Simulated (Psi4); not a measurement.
# wB97X-V/aug-cc-pVDZ run of BNH2O (SMILES BN=O)

What is the vertical ionisation energy of BNH2O at wB97X-V/aug-cc-pVDZ? 

The calculation is run with Psi4 1.11.

3 further runs of the same task are left out: 1 that didn't finish, 2 set aside as unsound or not needed.

## Step 1: Starting point

BNH2O: 5 atoms, total charge 0, spin state singlet. SMILES: `BN=O`. The shape is that of a GFN2-xTB optimisation.

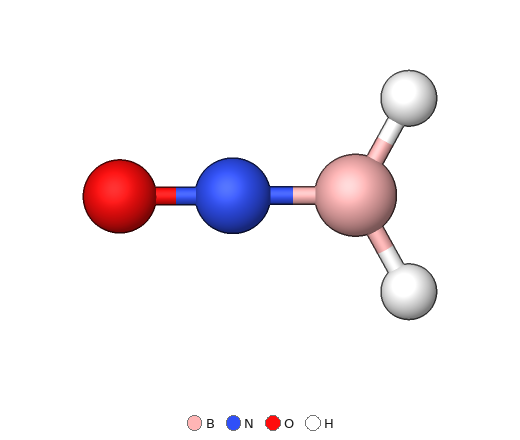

The structure, seen from a chosen angle (boron pink, nitrogen blue, oxygen red, hydrogen white).

## Step 2: The energy at wB97X-V/aug-cc-pVDZ

bh2no.inp reads:

```
memory 1600 mb

molecule {
  B     -0.303260     0.384710    -0.206480
  N      0.435210    -0.552070     0.296940
  O      1.113730    -1.415380     0.760240
  H     -1.158940     0.091910    -0.941520
  H     -0.086740     1.490830     0.090820
  symmetry c1
}

set {
  basis                aug-cc-pVDZ
  puream               true
  e_convergence        1e-09
  d_convergence        1e-08
  scf_type             pk
  dft_radial_points    99
  dft_spherical_points 590
}

energy("wb97x-v")
```

Launch:

```
$ psi4 -i bh2no.inp -o bh2no.out -n 1
```

bh2no.out:

```text
[...]
  Running in c1 symmetry.
[...]
  Nuclear repulsion =   58.612788367927152
[...]
  Multiplicity = 1
[...]
  Nalpha       = 11
  Nbeta        = 11
[...]
    Number of basis functions: 87
[...]
   @RKS iter   1:  -155.84651733289132   -6.73290e-01   3.60909e-03 DIIS/ADIIS
[...]
   @RKS iter  11:  -155.90368919040120   -2.39311e-11   6.87575e-09 DIIS
[...]
    Orbital Energies [Eh]
    ---------------------
    Doubly Occupied:
       1A    -19.348322     2A    -14.581217     3A     -6.856763
       4A     -1.341587     5A     -0.934964     6A     -0.691164
       7A     -0.627871     8A     -0.618300     9A     -0.562987
      10A     -0.470463    11A     -0.356112
[...]
  @RKS Final Energy:  -155.90368919040120
   => Energetics <=
    Nuclear Repulsion Energy =             58.6127883679271520
    One-Electron Energy =                -326.8057393748584900
    Two-Electron Energy =                 126.3418085970968434
    DFT Exchange-Correlation Energy =     -14.1429418805899925
    Empirical Dispersion Energy =           0.0000000000000000
    VV10 Nonlocal Energy =                  0.0903951000233420
    Total Energy =                       -155.9036891904011952
[...]
 Multipole Moments:
 ------------------------------------------------------------------------------------
     Multipole            Electronic (a.u.)      Nuclear  (a.u.)        Total (a.u.)
 ------------------------------------------------------------------------------------
 L = 1.  Multiply by 2.5417464519 to convert [e a0] to [Debye]
 Dipole X            :          1.1241346           -1.2889368           -0.1648022
 Dipole Y            :         -1.4290332            1.6382498            0.2092166
 Dipole Z            :          0.7684710           -0.8807805           -0.1123095
 Magnitude           :                                                    0.2890412
[...]
```

Wall time 47 s (1 thread of Intel Xeon Platinum 8488C (Sapphire Rapids), shared host); peak memory 1.1 GiB.

## Step 3: The doublet cation, same level

bh2no.xyz reads:

```xyz
5
BH2NO
B     -0.303260     0.384710    -0.206480
N      0.435210    -0.552070     0.296940
O      1.113730    -1.415380     0.760240
H     -1.158940     0.091910    -0.941520
H     -0.086740     1.490830     0.090820
```

run_ase.py reads:

```python
import numpy as np
from ase.calculators.psi4 import Psi4
from ase.io import read

atoms = read('bh2no.xyz')
calc = Psi4(atoms=atoms, method='wb97x-v', basis='aug-cc-pVDZ', memory='1600MB', num_threads=1, charge=1, multiplicity=2, label='bh2no', reference='uks')
calc.psi4.set_options({'puream': True, 'e_convergence': 1e-09, 'd_convergence': 1e-08, 'scf_type': 'pk', 'dft_radial_points': 99, 'dft_spherical_points': 590, 'maxiter': 200})
atoms.calc = calc

print(f'energy: {atoms.get_potential_energy():.6f} eV')
```

Launch:

```
$ python run_ase.py
```

bh2no.dat:

```text
[...]
  Running in c1 symmetry.
[...]
  Nuclear repulsion =   58.612788367927152
[...]
  Multiplicity = 2
[...]
  Nalpha       = 11
  Nbeta        = 10
[...]
    Number of basis functions: 87
[...]
   @UKS iter   1:  -155.45864105479620   -2.85414e-01   4.31269e-03 DIIS/ADIIS
[...]
   @UKS iter  15:  -155.54167694095912   -3.41061e-12   4.48060e-09 DIIS
[...]
   @S^2 Observed:                7.585090593E-01
[...]
    Orbital Energies [Eh]
    ---------------------
    Alpha Occupied:
       1A    -19.724204     2A    -14.924365     3A     -7.178709
       4A     -1.688683     5A     -1.279121     6A     -1.024202
       7A     -0.976768     8A     -0.951968     9A     -0.837700
      10A     -0.757083    11A     -0.714622
    Alpha Virtual:
      12A     -0.347068    13A     -0.182790    14A     -0.118377
      15A     -0.079651    16A     -0.074559    17A     -0.065189
      18A     -0.043660    19A     -0.033708    20A     -0.028612
      21A     -0.001086    22A      0.007106    23A      0.021178
      24A      0.025416    25A      0.032624    26A      0.048241
[...]
  @UKS Final Energy:  -155.54167694095912
   => Energetics <=
    Nuclear Repulsion Energy =             58.6127883679271520
    One-Electron Energy =                -319.7633466128444297
    Two-Electron Energy =                 119.4799485228885203
    DFT Exchange-Correlation Energy =     -13.9585272343084803
    Empirical Dispersion Energy =           0.0000000000000000
    VV10 Nonlocal Energy =                  0.0874600153781511
    Total Energy =                       -155.5416769409591211
[...]
 Multipole Moments:
 ------------------------------------------------------------------------------------
     Multipole            Electronic (a.u.)      Nuclear  (a.u.)        Total (a.u.)
 ------------------------------------------------------------------------------------
 L = 1.  Multiply by 2.5417464519 to convert [e a0] to [Debye]
 Dipole X            :          0.7326319           -1.2889368           -0.5563049
 Dipole Y            :         -0.9316938            1.6382498            0.7065560
 Dipole Z            :          0.5015152           -0.8807805           -0.3792653
 Magnitude           :                                                    0.9759809
[...]
```

On the terminal:

```text
energy: -4232.504614 eV
```

It took 68 s on 1 thread of Intel Xeon Platinum 8488C (Sapphire Rapids), shared host; peak memory 1.1 GiB.

## Step 4: What came out

At wB97X-V/aug-cc-pVDZ:

| quantity | value |
| --- | --- |
| singlet BNH2O: total energy | -155.90369 Eh |
| singlet BNH2O: dipole moment | 0.73 D |
| singlet BNH2O: HOMO energy | -9.69 eV |
| singlet BNH2O: LUMO energy | -0.87 eV |
| singlet BNH2O: HOMO–LUMO gap | 8.82 eV |
| doublet cation: total energy | -155.54168 Eh |
| doublet cation: HOMO energy (highest over α and β) | -19.45 eV |
| doublet cation: LUMO energy (lowest over α and β) | -10.06 eV |
| doublet cation: ⟨S²⟩ | 0.759 |
| vertical ionisation energy (to the doublet cation) | 9.851 eV |

In words: The vertical ionisation energy comes to 9.85 eV (950 kJ/mol). −ε(HOMO) before ionisation, 9.69 eV, is 0.16 eV below this ionisation energy.
